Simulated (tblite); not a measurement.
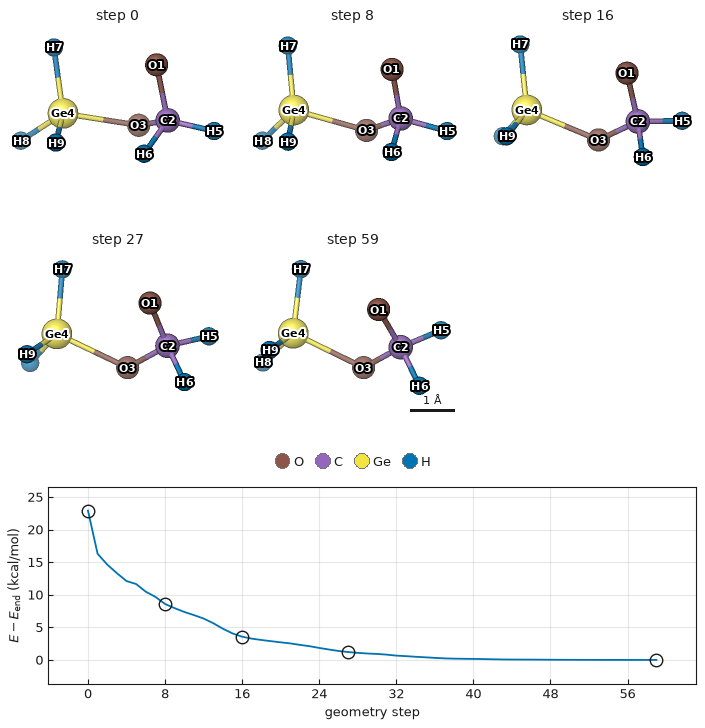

Frames of a relaxation of CH5GeO2 (multiplicity 2), marked on the history of the run. The picture is a ball-and-stick view, seen at a tilt.

All numbers below come from tblite 0.8.0, GFN2-xTB geometry optimisation, gas phase. 

Question: What happens along the run?

Answer: The atom that moves furthest after the best rigid fit is H6 (0.94 Å). By element the largest moves are H 0.94 Å, O 0.67 Å, Ge 0.16 Å, C 0.10 Å. Some distances before and after: O1–Ge4 2.744 → 2.579 Å, O1–C2 1.393 → 1.289 Å, Ge4–H9 1.580 → 1.493 Å, Ge4–H7 1.535 → 1.493 Å. Among the angles between lasting bonds that change: O3–Ge4–H8 113.1° → 97.8°, H5–C2–H6 109.5° → 100.1°, O1–C2–O3 107.5° → 115.5°. Among other motions, groups turn about C2–O3 by about 65°, O3–Ge4 by about 20°. Over 59 geometry steps the energy falls by 22.9 kcal/mol. From step 0 to 8: H6 moves most (0.32 Å), energy −14.3 kcal/mol. From step 8 to 16: H9 moves most (0.40 Å), energy −5.02 kcal/mol. From step 16 to 27: H atoms move most (0.28 Å), energy −2.35 kcal/mol. From step 27 to 59: O and H atoms move most (0.22 Å), energy −1.21 kcal/mol.

| step | E − E(0), kcal/mol |
| --- | --- |
| 0 | 0.00 |
| 1 | -6.62 |
| 2 | -8.28 |
| 3 | -9.59 |
| 4 | -10.81 |
| 5 | -11.26 |
| 6 | -12.44 |
| 7 | -13.23 |
| 8 | -14.32 |
| 9 | -14.97 |
| 10 | -15.55 |
| 13 | -17.27 |
| 15 | -18.84 |
| 18 | -19.85 |
| 20 | -20.20 |
| 23 | -20.80 |
| 25 | -21.30 |
| 28 | -21.82 |
| 31 | -22.09 |
| 33 | -22.33 |
| 36 | -22.59 |
| 38 | -22.71 |
| 41 | -22.77 |
| 44 | -22.85 |
| 46 | -22.86 |
| 49 | -22.88 |
| 51 | -22.89 |
| 54 | -22.90 |
| 56 | -22.91 |
| 59 | -22.91 |

Run time: the GFN2-xTB geometry optimisation behind this (9 atoms in its input) needed 0.11 s (wall time) on one thread of AMD EPYC 9R45, with a peak memory of 0.18 GiB. The host was shared, so the time is rough.
